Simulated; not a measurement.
MoH₂O₄: frequency calculation

MoH₂O₄, SMILES [O]=[Mo](=[O])([OH])[OH], computed with HF/STO-3G, RHF.

The geometry was optimised with HF/STO-3G. Figures and captions count atoms from 1; the log counts them from 0 in places.

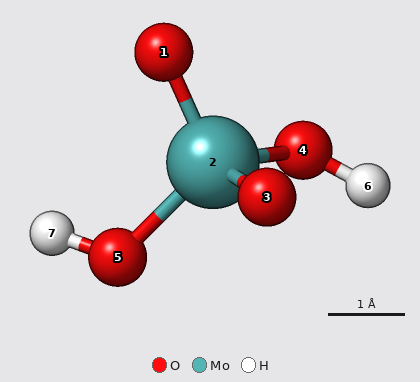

*The input geometry (ball-and-stick view, seen at a tilt; atoms are numbered from 1 in the order of the input). Sticks mark near contacts.*

Bond lengths as drawn: H–O 0.98 Å and Mo–O 1.62 to 1.84 Å.

Summary

| quantity | value |
| --- | --- |
| outcome | converged |
| total energy | −4232.647086 hartree |
| basis functions | 49 |
| largest force | 0.001 eV/Å |
| zero-point energy | 0.038201 hartree |
| dipole moment | 1.40 D |
| wavenumbers, lowest and highest | 234 and 4274 cm⁻¹ |
| hardware | 1 thread of Arm Neoverse V1, 24 GiB of memory available, shared host |
| wall time | 33 s |
| peak memory | 0.12 GiB |

Input file
```yaml
crystal:
  periodic: [false, false, false]
  atoms:
    - {symbol: O, position_ang: [0.068535, -1.861043, -0.187514]}
    - {symbol: Mo, position_ang: [0.096021, -0.290242, 0.218619]}
    - {symbol: O, position_ang: [0.619036, -0.217292, 1.752976]}
    - {symbol: O, position_ang: [-1.602855, 0.386052, 0.024056]}
    - {symbol: O, position_ang: [1.248433, 0.685276, -0.831009]}
    - {symbol: H, position_ang: [-1.939618, 0.989594, 0.721751]}
    - {symbol: H, position_ang: [1.510448, 0.307675, -1.698889]}
basis:
  gaussian:
    orbitals: STO-3G
phonons:
  temperatures:
    t_min: 298.15
    t_max: 298.15
    t_step: 1
hamiltonian:
  xc: hf
```

Run as:
```bash
dft run job.yaml --threads 1 --pin off --max-ram 3480MiB --events-out events.jsonl --progress --plain --runs-dir runs
```

Log
```
Functional definition: HF
  name "HF"
  exchange = exact_x
  correlation = 0
694 factors; integrals over basis functions are off by at most 1.1e-4 eV
mean field evaluation 1: about -115164.1028 eV, gradient 6.5e1 eV
mean field evaluation 2: about -115164.1750 eV, gradient 6.5e1 eV
mean field evaluation 4: about -115176.0344 eV, gradient 6.6e0 eV
mean field evaluation 8: about -115176.1964 eV, gradient 6.9e-2 eV
mean field -115176.19471224 eV, -4232.6470864462 hartree, gradient 1.4e-5 eV, S^2 0.000000; 0 other end points of the search recorded, 0 dependent functions left out
the calculation of the forces begins
reference -115176.19471224 eV, -4232.6470864462 hartree; 38, 38 occupied and 11, 11 virtual orbitals, 694 factors
these checks for a lower state are left out or cut short: stability, starts, cluster_reference, orbital_swaps, neighbouring_geometries, increment
694 factors; integrals over basis functions are off by at most 1.1e-4 eV
mean field evaluation 16: about -115176.0808 eV, gradient 7.5e-4 eV
mean field -115176.19470036 eV, -4232.6470860094 hartree, gradient 5.1e-6 eV, S^2 0.000000; 0 other end points of the search recorded, 0 dependent functions left out
[... from here on the field's lines of each further geometry are left out, up to the last ...]
the calculation of the forces begins
reference -115176.19461305 eV, -4232.6470828008 hartree; 38, 38 occupied and 11, 11 virtual orbitals, 694 factors
these checks for a lower state are left out or cut short: stability, starts, cluster_reference, orbital_swaps, neighbouring_geometries, increment
694 factors; integrals over basis functions are off by at most 1.1e-4 eV
mean field -115176.19461200 eV, -4232.6470827624 hartree, gradient 5.1e-6 eV, S^2 0.000000; 0 other end points of the search recorded, 0 dependent functions left out
the calculation of the forces begins
reference -115176.19461200 eV, -4232.6470827624 hartree; 38, 38 occupied and 11, 11 virtual orbitals, 694 factors
Total energy: -115176.19471224 eV, -4232.6470864462 hartree
Atom 0 at     0.068535    -1.861043    -0.187514 Å, force     0.000137    -0.000797     0.000004 eV/Å
Atom 1 at     0.096021    -0.290242     0.218619 Å, force    -0.000349     0.001054    -0.000794 eV/Å
Atom 2 at     0.619036    -0.217292     1.752976 Å, force     0.000196    -0.000212     0.000755 eV/Å
Atom 3 at    -1.602855     0.386052     0.024056 Å, force     0.000265    -0.000115    -0.000148 eV/Å
Atom 4 at     1.248433     0.685276    -0.831009 Å, force    -0.000229     0.000006     0.000230 eV/Å
Atom 5 at    -1.939618     0.989594     0.721751 Å, force    -0.000060     0.000145     0.000149 eV/Å
Atom 6 at     1.510448     0.307675    -1.698889 Å, force     0.000040    -0.000082    -0.000196 eV/Å
Dipole moment:    -0.074381     0.224835    -0.169352 e Å
Vibrations: 233.78 264.77 282.02 314.64 317.69 360.82 437.62 701.56 752.72 936.91 958.62 1310.92 1348.62 4273.48 4274.06 cm⁻¹, zero-point energy 1.039498 eV
```

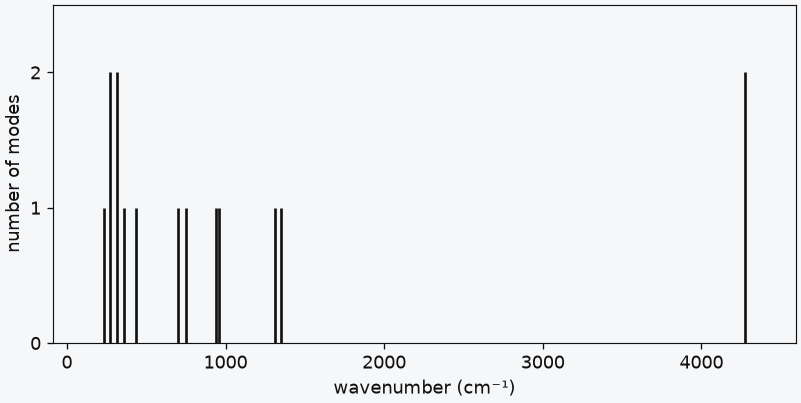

*Harmonic vibrational wavenumbers from the force constants; neighbouring modes closer than 18 cm⁻¹ are counted in one stick.*

15 modes from 234 to 4274 cm⁻¹, none imaginary.

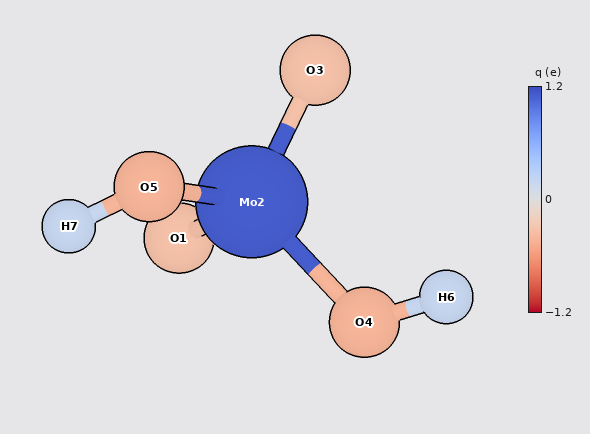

*Mulliken charges, as the colour of each atom (ball-and-stick view, seen at a tilt; atoms are numbered from 1 in the order of the input).*

By element: O −0.41 to −0.32, Mo +1.10 and H +0.19 e.
